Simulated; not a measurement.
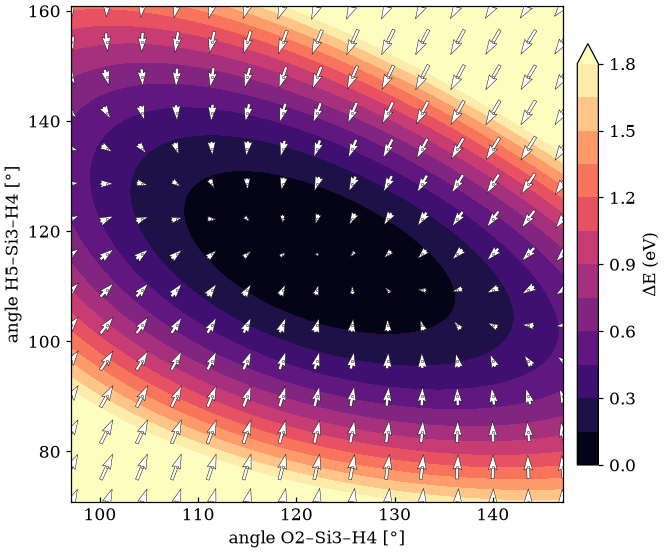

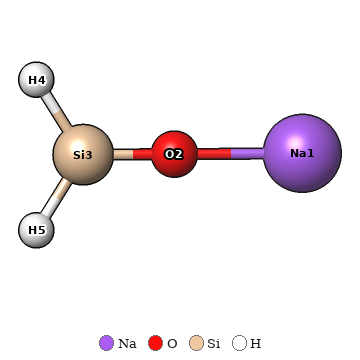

Energy landscape of H2NaOSi, SMILES [Na][O][SiH2+], charge +1. First axis: angle O2–Si3–H4. Second axis: angle H5–Si3–H4. Nothing is relaxed (all other coordinates rigid). The grid has 15 × 15 points; 216 points were computed and 9 follow by symmetry. Points are written as (first, second). All energies are given in eV relative to the relaxed molecule at the same level. Level of theory: RHF/def2-TZVP.

In the figure: filled contours, dots at the grid points, arrows along the force (downhill), their lengths compressed, one colour for all values above the top of the scale. Between grid points the surface is interpolated. The second picture is the structure at the lowest point.

Question: Summarise what can be read from the map.

Answer: The lowest grid point is at (122.1°, 115.8°), 0.00 eV from the relaxed molecule at the same level. It is the only kind of minimum in the scanned range. The highest grid point, (147.1°, 160.8°), lies 4.42 eV above the lowest. Round the minimum the valley is somewhat tilted: raising angle O2–Si3–H4 shifts the best value of angle H5–Si3–H4 downwards (coupling k₁₂/√(k₁₁k₂₂) about 0.5).

Grid values (eV):

```
angle H5–Si3–H4 ↓, angle O2–Si3–H4 →  97.1  100.7  104.3  107.8  111.4  115.0  118.6  122.1  125.7  129.3  132.8  136.4  140.0  143.6  147.1
                               160.8  1.23   1.22   1.25   1.32   1.43   1.58   1.78   2.00   2.27   2.59   2.92   3.30   3.69   4.07   4.42
                               154.3  0.95   0.91   0.91   0.94   1.01   1.12   1.27   1.46   1.68   1.96   2.26   2.62   3.01   3.43   3.86
                               147.9  0.75   0.68   0.64   0.64   0.68   0.75   0.86   1.00   1.19   1.41   1.67   1.98   2.34   2.74   3.16
                               141.5  0.61   0.51   0.45   0.42   0.42   0.46   0.53   0.64   0.78   0.96   1.18   1.44   1.74   2.09   2.47
                               135.0  0.54   0.41   0.32   0.26   0.24   0.24   0.28   0.35   0.46   0.60   0.77   0.98   1.24   1.53   1.86
                               128.6  0.53   0.38   0.26   0.18   0.13   0.11   0.12   0.16   0.23   0.33   0.47   0.64   0.84   1.09   1.36
                               122.2  0.59   0.41   0.27   0.17   0.09   0.04   0.03   0.04   0.08   0.15   0.25   0.38   0.55   0.75   0.98
                               115.8  0.71   0.51   0.35   0.23   0.13   0.06   0.01   0.00   0.01   0.06   0.13   0.23   0.36   0.52   0.71
                               109.3  0.89   0.68   0.50   0.35   0.23   0.14   0.08   0.04   0.03   0.04   0.09   0.16   0.25   0.38   0.53
                               102.9  1.15   0.92   0.72   0.55   0.41   0.30   0.22   0.16   0.12   0.12   0.13   0.18   0.25   0.34   0.46
                                96.5  1.47   1.22   1.01   0.82   0.67   0.54   0.43   0.36   0.30   0.27   0.27   0.29   0.33   0.40   0.49
                                90.0  1.87   1.61   1.38   1.18   1.01   0.86   0.74   0.65   0.57   0.52   0.50   0.50   0.52   0.56   0.63
                                83.6  2.34   2.06   1.82   1.61   1.43   1.27   1.13   1.02   0.93   0.86   0.82   0.80   0.80   0.82   0.86
                                77.2  2.87   2.59   2.34   2.13   1.93   1.76   1.61   1.49   1.39   1.30   1.25   1.21   1.19   1.19   1.21
                                70.8  3.47   3.19   2.94   2.72   2.52   2.34   2.19   2.05   1.94   1.85   1.78   1.72   1.69   1.67   1.68
```

The input of one point:

```yaml
crystal:
  periodic: [false, false, false]
  atoms:
    - { symbol: Na, position_ang: [-2.76233, 0.196361, 0.879865] }
    - { symbol: O, position_ang: [-0.752685, 0.053303, 0.239727] }
    - { symbol: Si, position_ang: [0.679677, -0.048667, -0.216498] }
    - { symbol: H, position_ang: [1.33804, -1.335008, -0.424022] }
    - { symbol: H, position_ang: [1.496281, 1.13267, -0.478754] }
total_charge: 1
basis:
  gaussian: { orbitals: def2-TZVP }
hamiltonian:
  xc: hf
output:
  forces: true
```

Each point was launched as `dft run input.yaml --threads 1 --pin off --max-ram 2560MiB --backend cpu --events-out ev --progress --plain --runs-dir out`. Time for the 216 points that were run: 4.6 min on 1 thread of Arm Neoverse V2, with other jobs on the host.
